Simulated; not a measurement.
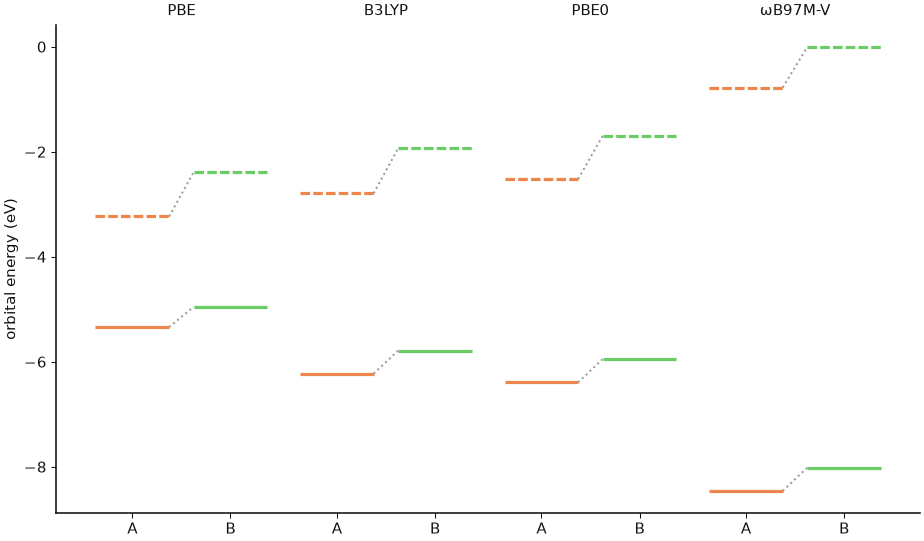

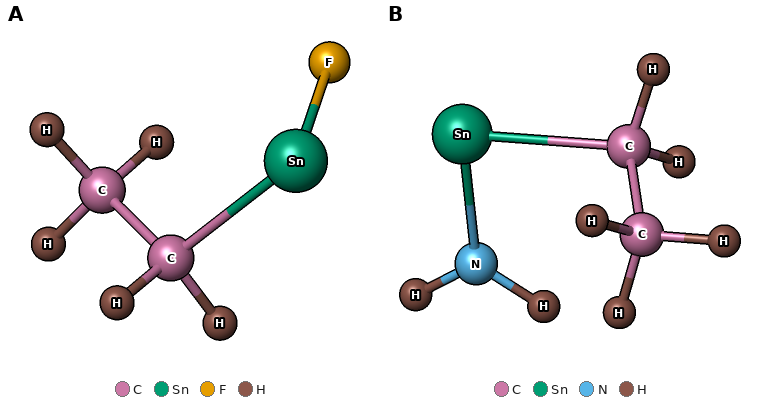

One change: A, C₂H₅FSn (SMILES C[CH2][Sn][F]), becomes B, C₂H₇NSn (SMILES C[CH2][Sn][NH2]). F on Sn is replaced by NH₂. HOMO (solid) and LUMO (dashed) computed in def2-TZVPP at PBE0-D4/def2-TZVP geometries, both minima by their frequencies, gas phase.

Question: What does the change do to HOMO and LUMO?

Answer: PBE: the HOMO rises by 0.39 eV, the LUMO rises by 0.84 eV, and the separation goes from 2.11 to 2.56 eV. B3LYP: the HOMO rises by 0.44 eV, the LUMO rises by 0.86 eV, and the separation goes from 3.43 to 3.85 eV. PBE0: the HOMO rises by 0.44 eV, the LUMO rises by 0.82 eV, and the separation goes from 3.87 to 4.25 eV. ωB97M-V: the HOMO rises by 0.44 eV, the LUMO rises by 0.77 eV, and the separation goes from 7.68 to 8.01 eV.

Question: Do the functionals agree on the effect?

Answer: They agree on the direction for both levels; the HOMO shift lies between 0.39 and 0.44 eV and the LUMO shift between 0.77 and 0.86 eV, while the separations themselves differ by up to 5.6 eV between functionals.

Known limits of this run: core potentials past krypton; spin-orbit coupling is left out, and with Sn it can shift these values; one conformer of each flexible molecule.
